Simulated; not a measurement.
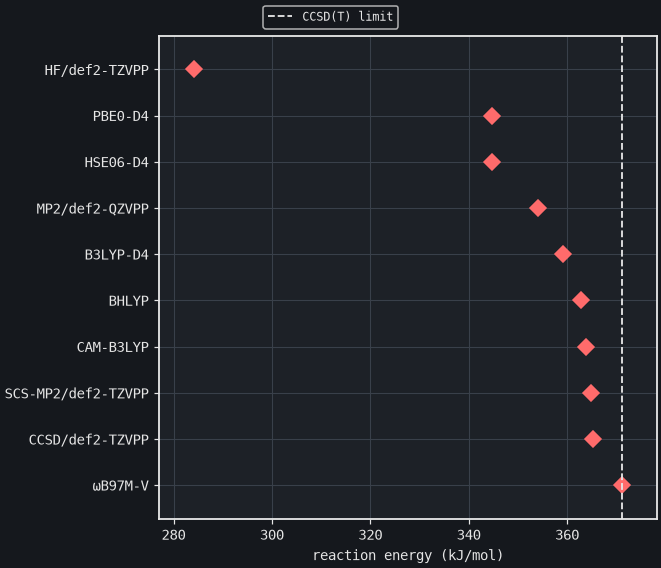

Electronic reaction energy of AlHBrF ([F][AlH][Br]) → AlBrF ([F][Al][Br]) [doublet] + H ([H]) [doublet] (SMILES in brackets) at several levels (functionals in def2-TZVPP unless a basis is named), isolated molecules at PBE0-D4 triple-zeta geometries, minima by their frequencies, no zero-point or thermal terms. The line is frozen-core CCSD(T) at the basis limit (MP2 extrapolated from triple and quadruple zeta, plus CCSD(T) less MP2 in a smaller set). No dispersion term is added to BHLYP and CAM-B3LYP. The distance of MP2/def2-QZVPP, SCS-MP2/def2-TZVPP and CCSD/def2-TZVPP to the limit includes basis error. The limit lies 6.6 kJ/mol from CCSD(T)/def2-TZVPP, so the line itself is uncertain by a part of that.

What range do the values span, the line included?

From 284.1 kJ/mol (HF/def2-TZVPP) to 371.2 kJ/mol (CCSD(T) limit).

Give the values.

```csv
level,kJ/mol,less CCSD(T) limit
HF/def2-TZVPP,284.1,−87.2
PBE0-D4,344.8,−26.5
HSE06-D4,344.8,−26.4
MP2/def2-QZVPP,354.0,−17.2
B3LYP-D4,359.2,−12.0
BHLYP,362.7,−8.5
CAM-B3LYP,363.7,−7.5
SCS-MP2/def2-TZVPP,364.8,−6.4
CCSD/def2-TZVPP,365.3,−5.9
ωB97M-V,371.1,−0.2
CCSD(T) limit,371.2,0.0
```

Known limits of this run: no scalar relativity up to krypton; outer-core shells are correlated without core-valence functions, which makes the correlated values less sure.
